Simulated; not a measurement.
# Structure of HgTe

HgTe in the tetragonal space group P4/nmm; a = 5.871 Å and c = 3.170 Å. This is the relaxed structure, by PBEsol.

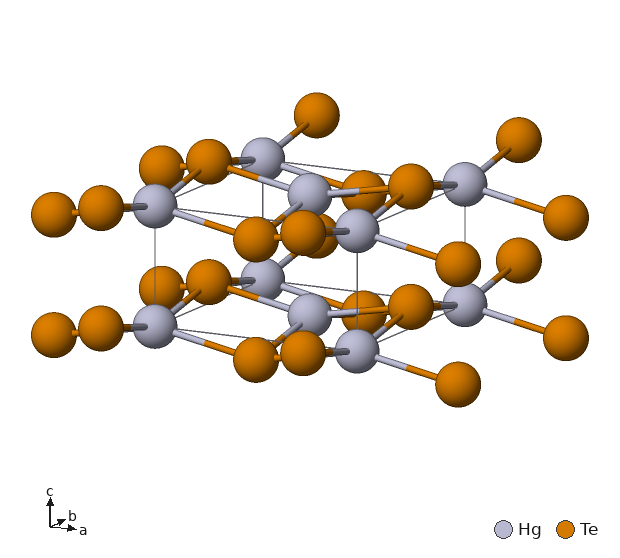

The frame is the conventional cell. Atoms beyond the cell are drawn where they complete the neighbours of those inside.

Each Hg has four Te neighbours, 2.99 Å away. Each Te is bound to four Hg. The bonds drawn link the atoms into layers; none run from one layer to the next.

The conventional cell holds 2 formula units in 109.2 Å³, which makes a density of 9.98 g/cm³. The structure was constructed for the calculation and doesn't come from an experiment.

Run time: 79 s on 4 threads of Arm Neoverse V2, shared host (cell relaxation, PBEsol, HgTe, 4 atoms, k-mesh 10×8×8, cutoff 420 eV).
